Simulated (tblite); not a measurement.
## Geometry relaxation of C$_{2}$H$_{11}$AsSSi$_{2}$ (part 1 of 3)

System: C$_{2}$H$_{11}$AsSSi$_{2}$.
Method: GFN2-xTB geometry optimisation, gas phase (tblite 0.8.0).

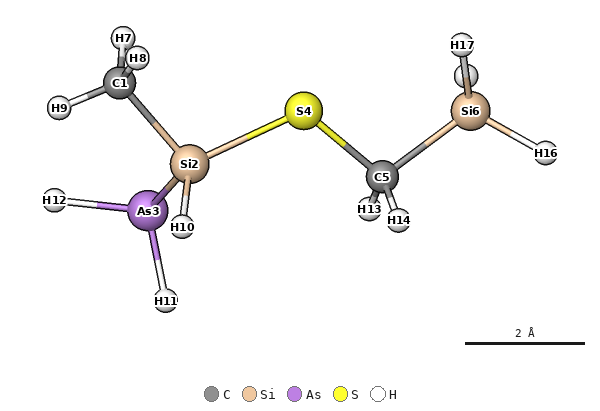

Figure 1. The starting structure (ball-and-stick view, seen at a tilt; atoms are numbered from 1 in the order of the input). Bond lengths as drawn: As–H 1.56 to 1.59 Å, As–Si 2.32 Å, C–H 1.09 to 1.12 Å, C–S 1.80 Å, C–Si 1.87 to 1.88 Å, H–Si 1.46 to 1.49 Å and S–Si 2.13 Å.

Input file
```
{"job": {"kind": "relax", "xc": "GFN2-xTB", "basis": "xTB"}, "charge": 0, "multiplicity": 1}
C     -2.236000     1.834300     0.376800
Si    -1.386300     0.176400     0.482500
As    -2.210100    -1.062700    -1.296200
S      0.694500     0.580100     0.312200
C      1.745100    -0.885600     0.301000
Si     3.454300    -0.261300    -0.164700
H     -1.989100     2.256300    -0.626300
H     -1.869300     2.474900     1.200200
H     -3.326100     1.667500     0.437200
H     -1.773800    -0.444300     1.764400
H     -2.260700    -2.575700    -0.939800
H     -3.705200    -0.581400    -1.523900
H      1.426300    -1.646500    -0.445700
H      1.825200    -1.381200     1.273800
H      3.543300    -0.133800    -1.629200
H      4.520200    -1.117300     0.361900
H      3.540500     1.112400     0.404600
```

The first line tells a small driver script what to run in tblite; the rest is the geometry in Å.

Machine: 1 CPU thread, shared host.

Command:
```bash
OMP_NUM_THREADS=1 python <driver script> task.json out
```

Log
```
step      E/eV     max force
  0    -515.29760    1.890
  1    -515.49205    1.647
  2    -515.76256    1.069
  3    -515.89876    0.912
  4    -516.00772    0.618
  5    -516.04277    0.426
  6    -516.07243    0.430
  7    -516.08526    0.413
  8    -516.10135    0.314
  9    -516.11297    0.264
 10    -516.12093    0.201
 11    -516.12676    0.212
 12    -516.13332    0.292
 13    -516.14253    0.352
 14    -516.15561    0.341
 15    -516.16777    0.254
 16    -516.17505    0.190
 17    -516.17906    0.176
 18    -516.18304    0.196
 19    -516.18824    0.225
 20    -516.19341    0.176
 21    -516.19708    0.122
 22    -516.19966    0.150
 23    -516.20223    0.196
 24    -516.20523    0.206
 25    -516.20857    0.164
 26    -516.21177    0.119
 27    -516.21454    0.119
 28    -516.21711    0.141
 29    -516.22014    0.148
 30    -516.22399    0.151
 31    -516.22853    0.191
 32    -516.23356    0.232
 33    -516.23950    0.220
 34    -516.24662    0.213
 35    -516.25430    0.233
 36    -516.26167    0.237
 37    -516.26754    0.171
 38    -516.27153    0.181
 39    -516.27451    0.142
 40    -516.27679    0.127
 41    -516.27873    0.124
 42    -516.28107    0.184
 43    -516.28424    0.235
 44    -516.28779    0.227
 45    -516.29051    0.162
 46    -516.29172    0.079
 47    -516.29215    0.062
 48    -516.29248    0.052
 49    -516.29294    0.046
 50    -516.29345    0.060
 51    -516.29403    0.056
 52    -516.29443    0.053
 53    -516.29474    0.057
 54    -516.29507    0.055
 55    -516.29554    0.067
 56    -516.29608    0.083
 57    -516.29661    0.076
 58    -516.29701    0.043
 59    -516.29731    0.042
 60    -516.29756    0.040
 61    -516.29781    0.052
 62    -516.29809    0.050
 63    -516.29836    0.038
 64    -516.29860    0.032
 65    -516.29882    0.039
 66    -516.29909    0.055
 67    -516.29948    0.058
 68    -516.29997    0.066
 69    -516.30042    0.054
 70    -516.30080    0.054
 71    -516.30121    0.048
 72    -516.30176    0.076
 73    -516.30240    0.079
 74    -516.30289    0.048
 75    -516.30319    0.038
 76    -516.30345    0.042
 77    -516.30386    0.071
 78    -516.30450    0.087
 79    -516.30528    0.074
 80    -516.30596    0.057
 81    -516.30649    0.053
 82    -516.30690    0.067
 83    -516.30724    0.078
 84    -516.30771    0.052
 85    -516.30829    0.039
 86    -516.30864    0.047
 87    -516.30909    0.050
 88    -516.30947    0.041
 89    -516.30981    0.037
 90    -516.31009    0.043
 91    -516.31047    0.045
 92    -516.31092    0.061
 93    -516.31134    0.051
 94    -516.31162    0.028
 95    -516.31176    0.025
 96    -516.31195    0.038
 97    -516.31222    0.049
 98    -516.31251    0.049
 99    -516.31280    0.043
100    -516.31311    0.052
101    -516.31355    0.073
102    -516.31421    0.101
103    -516.31496    0.092
104    -516.31548    0.047
105    -516.31572    0.029
106    -516.31586    0.030
107    -516.31605    0.047
108    -516.31625    0.061
109    -516.31659    0.048
110    -516.31696    0.033
111    -516.31734    0.039
112    -516.31746    0.036
113    -516.31758    0.019
114    -516.31764    0.017
115    -516.31777    0.028
116    -516.31791    0.035
117    -516.31807    0.028
118    -516.31820    0.031
119    -516.31832    0.031
120    -516.31848    0.037
121    -516.31870    0.045
122    -516.31895    0.039
123    -516.31917    0.044
124    -516.31939    0.043
125    -516.31966    0.050
126    -516.32000    0.059
127    -516.32034    0.043
128    -516.32059    0.029
129    -516.32078    0.040
130    -516.32100    0.060
131    -516.32137    0.073
132    -516.32201    0.073
133    -516.32217    0.093
134    -516.32306    0.058
135    -516.32328    0.031
136    -516.32349    0.031
137    -516.32364    0.024
138    -516.32375    0.032
139    -516.32384    0.022
140    -516.32392    0.017
141    -516.32401    0.020
142    -516.32410    0.032
143    -516.32425    0.046
144    -516.32445    0.053
145    -516.32475    0.057
146    -516.32509    0.054
147    -516.32543    0.043
148    -516.32569    0.032
149    -516.32585    0.025
150    -516.32586    0.044
151    -516.32591    0.053
152    -516.32610    0.024
153    -516.32618    0.022
154    -516.32631    0.023
155    -516.32639    0.023
156    -516.32651    0.025
157    -516.32666    0.026
158    -516.32681    0.025
159    -516.32694    0.026
160    -516.32705    0.027
161    -516.32717    0.020
162    -516.32729    0.024
163    -516.32741    0.029
164    -516.32753    0.027
165    -516.32769    0.026
166    -516.32785    0.028
167    -516.32801    0.027
168    -516.32819    0.031
169    -516.32833    0.026
170    -516.32847    0.028
171    -516.32860    0.029
172    -516.32875    0.032
173    -516.32886    0.031
174    -516.32896    0.057
175    -516.32909    0.035
176    -516.32928    0.023
177    -516.32942    0.019
178    -516.32958    0.022
179    -516.32968    0.023
180    -516.32976    0.021
181    -516.32983    0.017
182    -516.32992    0.020
183    -516.32999    0.023
184    -516.33005    0.019
185    -516.33008    0.012
186    -516.33010    0.006
```

Trajectory as extended XYZ (Å, eV, eV/Å), 28 of the 187 frames kept, from step=0 to step=186
```
17
Properties=species:S:1:pos:R:3:forces:R:3 step=0 energy=-515.29760
C    -2.2360    1.8343    0.3768    0.0170   0.4870  -0.3420
Si   -1.3863    0.1764    0.4825   -0.8380  -1.3890   0.4700
As   -2.2101   -1.0627   -1.2962    0.5080   0.0560  -1.8200
S     0.6945    0.5801    0.3122    0.2120   0.4170   0.0590
C     1.7451   -0.8856    0.3010   -0.0380  -1.2540  -0.2610
Si    3.4543   -0.2613   -0.1647    0.7710   1.0450  -0.3070
H    -1.9891    2.2563   -0.6263   -0.3020   0.0770   0.9250
H    -1.8693    2.4749    1.2002   -0.4950  -0.0720  -0.7490
H    -3.3261    1.6675    0.4372    0.6170   0.3630   0.0620
H    -1.7738   -0.4443    1.7644    0.2920   0.0680   0.1760
H    -2.2607   -2.5757   -0.9398   -0.6140   0.7450   0.4340
H    -3.7052   -0.5814   -1.5239    0.6350  -0.6830   0.8570
H     1.4263   -1.6465   -0.4457   -0.2220   0.5330   0.4820
H     1.8252   -1.3812    1.2738   -0.5190   0.2200  -0.0410
H     3.5433   -0.1338   -1.6292   -0.0200  -0.1060   0.1700
H     4.5202   -1.1173    0.3619   -0.1270  -0.0500  -0.0120
H     3.5405    1.1124    0.4046    0.1230  -0.4570  -0.1040
17
Properties=species:S:1:pos:R:3:forces:R:3 step=7 energy=-516.08526
C    -2.2280    1.8006    0.3670   -0.0640   0.0920  -0.0620
Si   -1.4405    0.0574    0.4434   -0.1770   0.0430   0.0840
As   -2.1172   -1.0719   -1.5364    0.1510   0.1350   0.0820
S     0.6684    0.5672    0.3356   -0.0200   0.2690   0.0430
C     1.7564   -0.9003    0.2931   -0.1480  -0.1280  -0.0080
Si    3.4802   -0.2240   -0.1798    0.0140   0.1620  -0.0280
H    -2.0025    2.2894   -0.5833   -0.0190  -0.1360   0.0600
H    -1.8992    2.4851    1.1484    0.0650  -0.2380  -0.0260
H    -3.3118    1.7168    0.4455    0.0680  -0.0240  -0.0300
H    -1.7301   -0.4685    1.8164    0.1130  -0.0190  -0.3970
H    -2.3690   -2.3930   -0.8807   -0.0100  -0.0220   0.1170
H    -3.5650   -0.7134   -1.3607    0.0840  -0.0040   0.1270
H     1.3634   -1.6188   -0.4280   -0.0280   0.0610   0.0070
H     1.7452   -1.3602    1.2793   -0.0330   0.0170   0.0080
H     3.5499   -0.1449   -1.6462   -0.0020  -0.0190   0.1430
H     4.5095   -1.1236    0.3553   -0.0730   0.0040  -0.0440
H     3.5833    1.1142    0.4200    0.0790  -0.1920  -0.0760
17
Properties=species:S:1:pos:R:3:forces:R:3 step=14 energy=-516.15561
C    -2.2442    1.7800    0.3500   -0.0350   0.2140  -0.0490
Si   -1.4270    0.0745    0.3928    0.2320  -0.1540   0.1960
As   -2.0661   -1.0712   -1.5341   -0.1430  -0.2360  -0.0260
S     0.6747    0.6487    0.3665   -0.0570  -0.0990   0.0000
C     1.7165   -0.8667    0.2956   -0.3310  -0.0710   0.0200
Si    3.4487   -0.2333   -0.1736    0.0530   0.2160  -0.0370
H    -2.0112    2.2718   -0.5952   -0.0200   0.0160   0.0790
H    -1.8684    2.4071    1.1523   -0.0330   0.0560  -0.0360
H    -3.3268    1.7267    0.4363    0.0430  -0.0820   0.0160
H    -1.6896   -0.5453    1.7122    0.0440  -0.0100  -0.1210
H    -2.3413   -2.3673   -0.8071    0.1160   0.0960  -0.0280
H    -3.5002   -0.6973   -1.2808    0.0710   0.0280  -0.0390
H     1.2973   -1.5723   -0.4331    0.0120   0.2320   0.1060
H     1.6885   -1.3381    1.2794   -0.0220   0.0780  -0.0760
H     3.5416   -0.1533   -1.6260   -0.0500   0.0040  -0.1080
H     4.4607   -1.1410    0.3341    0.1270  -0.2420   0.1030
H     3.6396    1.0890    0.4198   -0.0070  -0.0460   0.0020
17
Properties=species:S:1:pos:R:3:forces:R:3 step=21 energy=-516.19708
C    -2.2359    1.7733    0.3439   -0.0390   0.0470   0.0100
Si   -1.3898    0.0767    0.3603    0.1100   0.0020  -0.0410
As   -2.0439   -1.1200   -1.5428    0.0750   0.0310  -0.0020
S     0.6697    0.7209    0.3948    0.1170   0.0240   0.0110
C     1.6730   -0.8068    0.3024    0.0010   0.0250  -0.0270
Si    3.4455   -0.2479   -0.1742   -0.0840  -0.0420   0.0240
H    -2.0236    2.2852   -0.5919   -0.0150   0.0010  -0.0230
H    -1.8693    2.4035    1.1461   -0.0270   0.0330   0.0390
H    -3.3123    1.6802    0.4393   -0.0530  -0.0130   0.0180
H    -1.6385   -0.6299    1.6248   -0.0030  -0.0010   0.1000
H    -2.2721   -2.3643   -0.7342   -0.0280  -0.0080  -0.0100
H    -3.4435   -0.6744   -1.2467   -0.0330  -0.1010  -0.0590
H     1.2145   -1.4645   -0.4397    0.0430   0.0280   0.0160
H     1.6254   -1.2964    1.2753    0.0060   0.0490  -0.0580
H     3.5018   -0.1577   -1.6365    0.0010  -0.0160   0.0640
H     4.4128   -1.2286    0.3373   -0.0970   0.0130  -0.0510
H     3.6791    1.0629    0.4309    0.0240  -0.0720  -0.0100
17
Properties=species:S:1:pos:R:3:forces:R:3 step=28 energy=-516.21711
C    -2.2409    1.7773    0.3537   -0.0460  -0.0060   0.0100
Si   -1.3436    0.1049    0.3639   -0.0660   0.0120  -0.1240
As   -1.9914   -1.1359   -1.5369    0.0960   0.0750   0.0510
S     0.7011    0.7949    0.4130   -0.0470  -0.0460  -0.0300
C     1.6463   -0.7595    0.2969    0.0640  -0.0020  -0.0030
Si    3.4274   -0.2714   -0.1740    0.0350  -0.0450  -0.0090
H    -2.0501    2.2923   -0.5851   -0.0360   0.0000  -0.0170
H    -1.9040    2.4288    1.1525   -0.0090  -0.0170   0.0320
H    -3.3112    1.6335    0.4521   -0.0700   0.0260  -0.0010
H    -1.5902   -0.6413    1.6078    0.0370   0.0450   0.1130
H    -2.2434   -2.3614   -0.7125    0.0670  -0.0660   0.0250
H    -3.4129   -0.7387   -1.2818    0.0080   0.0420  -0.0320
H     1.1802   -1.3951   -0.4574   -0.0520  -0.0040   0.0260
H     1.5939   -1.2556    1.2632   -0.0570  -0.0220  -0.0020
H     3.4752   -0.1689   -1.6290    0.0260   0.0040  -0.0650
H     4.3382   -1.3060    0.3188   -0.0060  -0.0360  -0.0200
H     3.7184    1.0142    0.4436    0.0580   0.0410   0.0450
17
Properties=species:S:1:pos:R:3:forces:R:3 step=34 energy=-516.24662
C    -2.3001    1.7857    0.3698    0.0160  -0.0890   0.0080
Si   -1.3284    0.1492    0.3752   -0.0930   0.0900   0.1690
As   -1.8739   -1.1361   -1.5050   -0.0850  -0.1560  -0.0850
S     0.7146    0.8583    0.4012   -0.0880   0.1100  -0.0480
C     1.6247   -0.7146    0.2849   -0.0460   0.0210   0.0000
Si    3.4311   -0.3026   -0.1873   -0.0750  -0.1000   0.0400
H    -2.1304    2.3020   -0.5742   -0.0360   0.0290   0.0750
H    -1.9748    2.4375    1.1764   -0.0660  -0.0090  -0.0830
H    -3.3682    1.6075    0.4713    0.0660   0.0050   0.0100
H    -1.4903   -0.5670    1.6586   -0.0240   0.0580  -0.0210
H    -2.1414   -2.3790   -0.6921    0.1100   0.0820  -0.0090
H    -3.3380   -0.8079   -1.3734    0.1470   0.0720   0.0280
H     1.1157   -1.3234   -0.4628    0.0520  -0.0740  -0.1250
H     1.5219   -1.2183    1.2430    0.0980   0.0020   0.0640
H     3.4724   -0.1820   -1.6486    0.0280   0.0370   0.0880
H     4.2396   -1.4402    0.2703    0.0110   0.0610  -0.0410
H     3.8187    0.9429    0.4816   -0.0150  -0.1400  -0.0700
17
Properties=species:S:1:pos:R:3:forces:R:3 step=41 energy=-516.27873
C    -2.3665    1.7827    0.3882   -0.0240   0.0390  -0.0020
Si   -1.3253    0.1943    0.3941   -0.0020   0.0430   0.1030
As   -1.7373   -1.1550   -1.4865    0.0220  -0.0160   0.0010
S     0.7020    0.9465    0.3662    0.0580  -0.0510  -0.0420
C     1.5713   -0.6557    0.2672    0.0640  -0.0250  -0.0390
Si    3.4003   -0.3710   -0.1927    0.0540   0.0290  -0.0370
H    -2.2308    2.3214   -0.5464   -0.0020  -0.0170  -0.0330
H    -2.0733    2.4529    1.1889    0.0040  -0.0050   0.0320
H    -3.4246    1.5685    0.4981   -0.0130  -0.0660   0.0040
H    -1.4050   -0.4789    1.7102   -0.0950   0.0160  -0.0780
H    -1.9873   -2.3797   -0.6487    0.0160   0.0520   0.0030
H    -3.2047   -0.8485   -1.4456    0.0430   0.0060   0.0500
H     1.0699   -1.2572   -0.4990    0.0000  -0.0150   0.0640
H     1.4691   -1.1576    1.2299   -0.0520   0.0500  -0.0510
H     3.4774   -0.1783   -1.6407   -0.0150   0.0060   0.0000
H     4.1356   -1.5751    0.2039   -0.0150  -0.0160  -0.0050
H     3.9222    0.8026    0.5019   -0.0450  -0.0280   0.0310
```

The GFN2-xTB geometry optimisation behind this (17 atoms in its input) took 2.7 s (wall time) on one thread of Arm Neoverse N1, with a peak memory of 0.18 GiB. The machine was shared with other jobs.
